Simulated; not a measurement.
**CH9AlGaNO: density, localisation and related maps**

Input

```
crystal:
  periodic: [false, false, false]
  atoms:
    - {symbol: C, position_ang: [0.512449, -1.614453, -2.627652]}
    - {symbol: Al, position_ang: [-1.875106, 0.510523, 0.069128]}
    - {symbol: Ga, position_ang: [0.457873, 0.095829, -1.670073]}
    - {symbol: "N", position_ang: [-1.387476, 0.915017, -1.788153]}
    - {symbol: O, position_ang: [-0.190053, -0.242194, 0.180487]}
    - {symbol: H, position_ang: [-0.410933, -2.189064, -2.450244]}
    - {symbol: H, position_ang: [0.621259, -1.463671, -3.714045]}
    - {symbol: H, position_ang: [1.362895, -2.231926, -2.297096]}
    - {symbol: H, position_ang: [1.546953, 1.216279, -1.603943]}
    - {symbol: H, position_ang: [0.341185, -0.474351, 0.948612]}
    - {symbol: H, position_ang: [-1.365885, 1.912358, -2.012056]}
    - {symbol: H, position_ang: [-1.976825, 0.473989, -2.497751]}
    - {symbol: H, position_ang: [-3.029129, -0.590832, 0.109536]}
    - {symbol: H, position_ang: [-1.979511, 1.846753, 0.937105]}
basis:
  gaussian:
    orbitals: def2-SVPD
hamiltonian:
  xc: pbe0
output: {forces: true, orbitals: {seedname: orbitals}}
```

Launched as:

```sh
dft run input.yaml --threads 2 --pin off --max-ram 4350MiB --events-out events.jsonl --progress --plain --runs-dir runs
```

Geometry: r2SCAN-D4/def2-SVP.

Theory: isolated molecule in a Gaussian basis; Kohn-Sham density functional theory, functional PBE0.

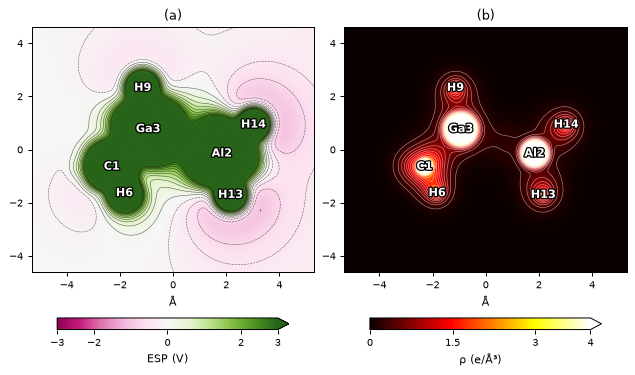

Figure 1. (a) molecular electrostatic potential; (b) total electron density on the plane of atoms H13, Al2 and H14.

Read the bonding off the picture.

Answer. Atoms in the plane: C, Al, Ga and H.
C–Ga (1.96 Å): ρ at the midpoint is about 0.8 e/Å³.
In this plane, outside the dense part of the molecule, the potential is most negative (−1.0 V) near H13.

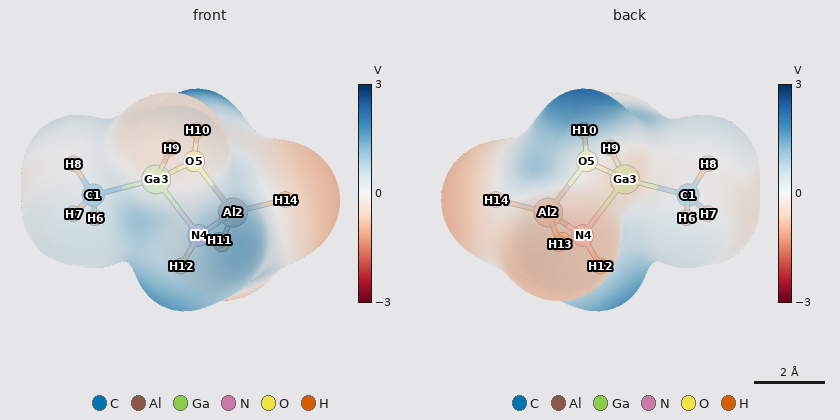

Figure 2. The molecular electrostatic potential painted on the density surface at 0.001 e/bohr³, seen from the front and from behind; the colour scale runs from red (negative) to blue (positive).

Where is the surface potential most negative and most positive?

Answer. The most negative region (about −0.9 V) lies over H13 and H14, the most positive (about +2.2 V) over H10.

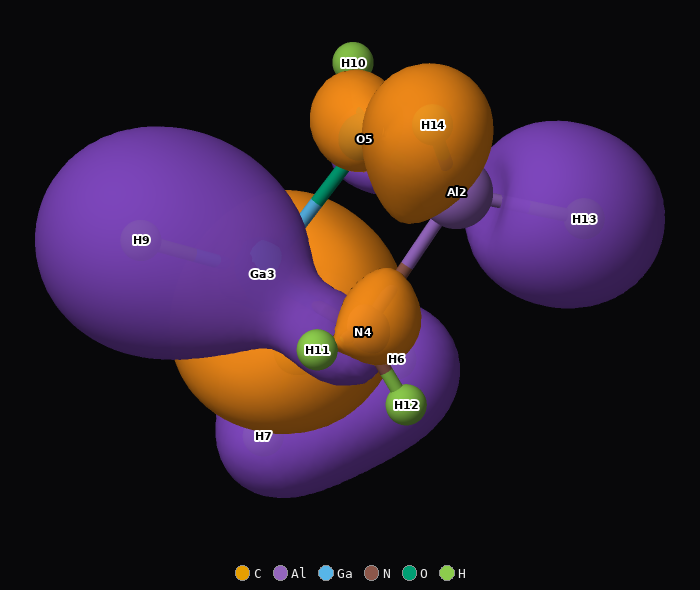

Figure 3. The HOMO−1 at ±0.06 Å⁻³ᐟ² (orange and purple are the two phases), seen at an oblique angle.

What is the character of this orbital?

Answer. It lies mainly on C1 (about 30 %), Ga3 (about 25 %) and H9 (about 15 %). Its energy is −7.96 eV.

Timing: the run behind this (14 atoms in its input) took 19 s (wall time) on 2 threads of Intel Xeon at 2.5 GHz (Skylake/Cascade Lake). The host was shared with other jobs. The program was a development build.
